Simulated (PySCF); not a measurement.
NMR shielding calculation, with input and output: C2H10ClPSi2

C2H10ClPSi2, SMILES C[Si@@H](P)[SiH2]CCl, computed with GIAO PBE0/pcseg-1 NMR shielding, non-relativistic, gas phase (PySCF 2.14.0).

Some settings of this run were made unusual or wrong on purpose. The geometry comes from this level: GFN2-xTB. Figures and captions count atoms from 1; the log counts them from 0 in places.

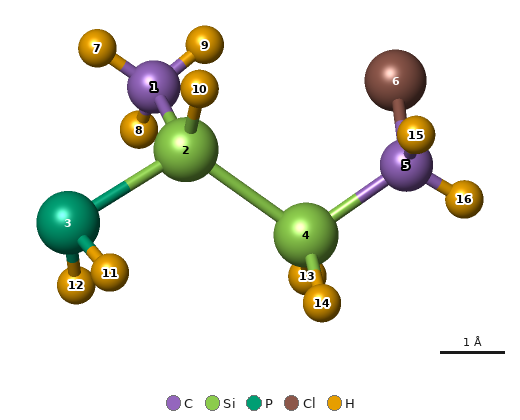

Figure 1. The structure (ball-and-stick view, seen at a tilt; atoms are numbered from 1 in the order of the input).

Outcome

```tsv
quantity	value
outcome	converged
total energy	−1462.041761 hartree
HOMO	−7.28 eV
LUMO	−0.43 eV
dipole moment	1.58 D
isotropic shielding, C	164.8 to 197.1 ppm
isotropic shielding, Si	394.7 to 408.8 ppm
isotropic shielding, P	617.9 ppm
isotropic shielding, Cl	912.8 ppm
isotropic shielding, H	27.5 to 31.4 ppm
hardware	1 CPU thread, shared host
wall time	22 s
peak memory	0.75 GiB
```

What went wrong

Some settings of this run were drawn to be unusual or wrong; see grid = 0. It converged; results that depend on the unusual settings are not reference values.

Input file
```
{"job": {"kind": "nmr", "xc": "PBE0", "basis": "pcseg-1", "pop": false, "grid": 0, "scf": {"max_cycle": 91}}, "charge": 0, "multiplicity": 1}
C     -1.307560     1.704503    -0.324247
Si    -0.874788     0.061968     0.542411
P     -2.748951    -1.188401     0.441715
Si     1.009868    -0.942601    -0.412448
C      2.583844    -0.069826     0.247126
Cl     2.471643     1.673893    -0.119474
H     -2.193211     2.157726     0.113090
H     -1.508133     1.549558    -1.381608
H     -0.491850     2.415895    -0.243632
H     -0.702780     0.321674     1.986973
H     -2.142184    -2.349314     0.883213
H     -2.590124    -1.548118    -0.884261
H      1.081239    -0.836508    -1.876193
H      1.210762    -2.364733    -0.086662
H      2.697613    -0.151278     1.325327
H      3.497013    -0.425494    -0.222740
```

The first line tells a small driver script what to run in PySCF; the rest is the geometry in Å.

Launch command:
```bash
OMP_NUM_THREADS=1 python <driver script> task.json out
```

The program's output
```
final grid: 14872 points
cycle   1  E = -1462.0096538357  dE =  1.468e-01  |g| = 3.275e-01  |ddm| = 3.892e+00
cycle   2  E = -1462.0034898895  dE =  6.164e-03  |g| = 3.598e-01  |ddm| = 8.468e-01
cycle   3  E = -1462.0414014360  dE = -3.791e-02  |g| = 3.404e-02  |ddm| = 4.580e-01
cycle   4  E = -1462.0417025558  dE = -3.011e-04  |g| = 1.397e-02  |ddm| = 6.029e-02
cycle   5  E = -1462.0417559905  dE = -5.343e-05  |g| = 4.277e-03  |ddm| = 2.123e-02
cycle   6  E = -1462.0417611071  dE = -5.117e-06  |g| = 9.370e-04  |ddm| = 5.752e-03
cycle   7  E = -1462.0417613412  dE = -2.341e-07  |g| = 2.617e-04  |ddm| = 1.583e-03
cycle   8  E = -1462.0417613640  dE = -2.276e-08  |g| = 4.513e-05  |ddm| = 4.655e-04
cycle   9  E = -1462.0417613646  dE = -6.448e-10  |g| = 1.369e-05  |ddm| = 9.422e-05
converged SCF energy = -1462.0417613646

GIAO shielding tensors (ppm)
atom      isotropic    diamagn.    paramagn.     s11        s22        s33       span
  0 C      197.118     251.856     -54.739    188.508    200.557    202.288     13.779
  1 Si     394.653     881.198    -486.545    367.032    396.985    419.942     52.910
  2 P      617.899     967.601    -349.702    550.510    597.897    705.289    154.779
  3 Si     408.835     881.916    -473.081    374.508    407.381    444.615     70.107
  4 C      164.755     251.328     -86.573    140.593    151.301    202.371     61.778
  5 Cl     912.763    1148.135    -235.373    824.415    837.676   1076.197    251.783
  6 H       31.181      29.042       2.139     25.801     28.427     39.316     13.515
  7 H       31.436      30.870       0.566     27.729     28.774     37.805     10.076
  8 H       30.802      30.423       0.379     24.384     29.933     38.090     13.705
  9 H       27.477      29.844      -2.367     23.990     26.072     32.368      8.378
 10 H       30.796      30.735       0.061     25.158     28.143     39.087     13.929
 11 H       30.927      31.055      -0.128     25.727     28.642     38.412     12.685
 12 H       27.890      30.397      -2.507     24.564     26.489     32.615      8.051
 13 H       27.837      30.390      -2.553     23.628     26.336     33.547      9.920
 14 H       28.741      30.321      -1.580     23.746     27.243     35.235     11.490
 15 H       28.568      28.829      -0.261     22.296     27.392     36.016     13.720
```

Hardware: one thread of Intel Xeon at 2.5 GHz. The machine was shared with other jobs.
